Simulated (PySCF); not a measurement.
Input file:

```
{"job": {"kind": "nmr", "xc": "PBE0", "basis": "pcSseg-1"}, "charge": 0, "multiplicity": 1}
B     -0.007051    -0.002117    -1.597656
N      0.000126    -0.000184     0.077919
C      0.656650     1.233674     0.539382
C     -1.395468    -0.047535     0.544211
C      0.739916    -1.184700     0.543385
H      0.677310     1.268451     1.639629
H      0.104577     2.094130     0.143879
H      1.678257     1.258019     0.142126
H     -1.925991     0.828045     0.152264
H     -1.867552    -0.953139     0.145943
H     -1.431839    -0.052260     1.644457
H      0.249117    -2.082258     0.149260
H      1.761032    -1.138961     0.147522
H      0.760439    -1.215787     1.643543
F      1.315733     0.033971    -1.960030
F     -0.702415     1.127829    -1.948446
F     -0.641371    -1.167787    -1.947128
```

Launched as:

```sh
OMP_NUM_THREADS=1 python probes_run.py task.json out
```

Geometry: PBE0-D3(BJ)/def2-SVP.

All numbers below come from PBE0/pcSseg-1, SCF density, gas phase, non-relativistic (PySCF).

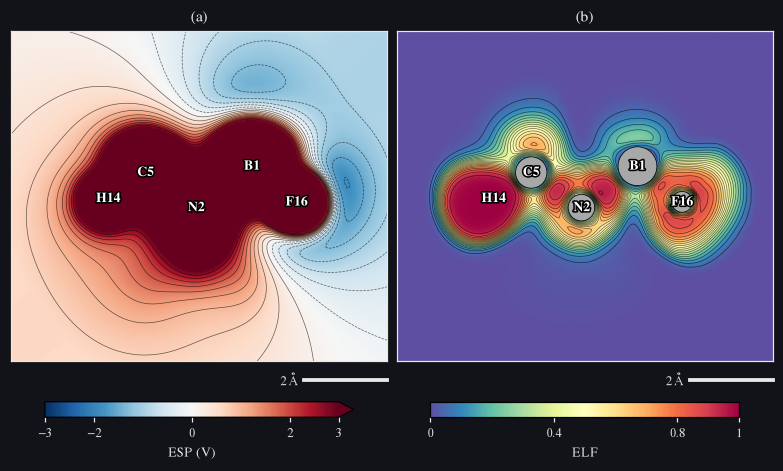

C₃H₉BF₃N (B(NMe3)F3). (a) molecular electrostatic potential; (b) ELF on the plane of atoms B1, N2 and C5. Grey discs cover the atomic cores in the ELF map.

**Interpret the plot.**

- The plane passes through B, N, C, H and F nuclei.
- B–F (1.37 Å): the ELF peaks at about 0.85 between the atoms: a shared but strongly polarised pair.
- C–N (1.47 Å): the ELF peaks at about 0.95 between the atoms (localised, covalent bonding).
- B–N (1.68 Å): the ELF peaks at about 0.95 between the atoms (a shared but strongly polarised pair).
- C–H (1.10 Å): the ELF climbs to about 1 towards the hydrogen, as it does in any bond to H: an ordinary covalent bond to hydrogen.
- The ELF also peaks beside F16, away from the bonds: lone-pair regions.
- Outside the dense part of the molecule the potential is most negative (−1.9 V) near F16.

Cost: the PBE0/pcSseg-1 NMR shielding run behind this (17 atoms in its input) took 35 s on one thread of Arm Neoverse V2, with a peak memory of 1 GiB. The host was shared with other jobs.
